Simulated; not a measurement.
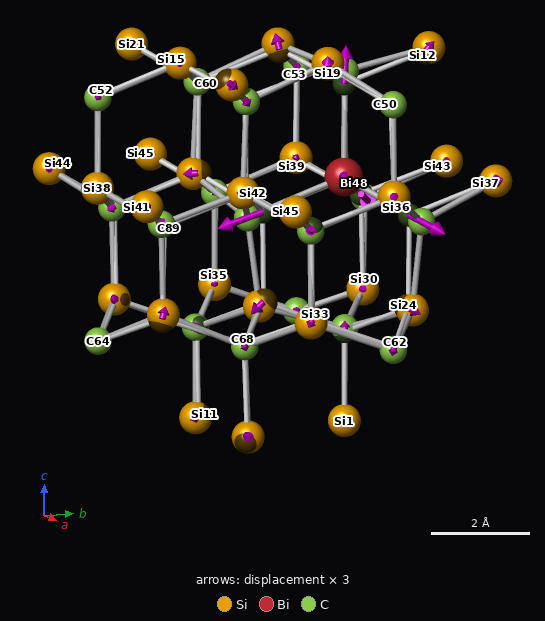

This is a relaxation of a defect cell of composition Si$_{46}$Bi$_{2}$C$_{48}$. The starting structure is drawn faded, the final one solid; purple arrows show the displacements, magnified 3 times.

The picture is a ball-and-stick view of the atoms within 5.0 Å of the atom that moves most (axes of the cell of the calculation (origin shifted)), seen slightly off an axis.

Computed with an electronic-structure code, DFT, PBEsol, PAW, plane waves. (plane-wave cutoff 420 eV; k-point mesh 1 × 1 × 1; mesh shifted by (0.25, 0.25, 0.25); collinear spin; atoms relaxed in a fixed cell; force threshold 0.03 eV/Å; at most 80 steps)

Q: Which element moves most?

A: Carbon: up to 0.34 Å, against 0.12 Å for silicon.

Q: What did the optimiser do to the structure, and how much energy did it gain?

A: A C atom moves most: 0.34 Å along [0 −3 −1]. By element the largest moves are C 0.34 Å, Si 0.12 Å, Bi 0.08 Å. The cell doesn't change. Some distances before and after: Bi–C 1.842 → 2.180 Å, Bi–C 1.870 → 2.166 Å, Bi–C 1.897 → 2.191 Å, Bi–C 1.949 → 2.178 Å. Among the angles between lasting bonds that change: Si–C–Bi 111.5° → 99.2°, Si–C–Bi 109.0° → 98.6°, Si–C–Bi 112.3° → 103.0°. After 6 geometry steps the energy has fallen by 9.405 eV per cell of the calculation. The largest force component goes from 8.2 to 0.019 eV/Å. The program noted that the starting moments weren't kept.

Timing: the PBEsol relaxation behind this (96 atoms in its input) needed 14 s on one NVIDIA GB300 GPU, with 8 threads of Arm Neoverse V2. Launch command: `dft run in.yaml --threads 8 --pin off --max-ram 118750MiB --runs-dir r --events-out ev --progress --plain --backend cuda --devices 0,`. The host was shared, so the time is rough. The program was a development build.
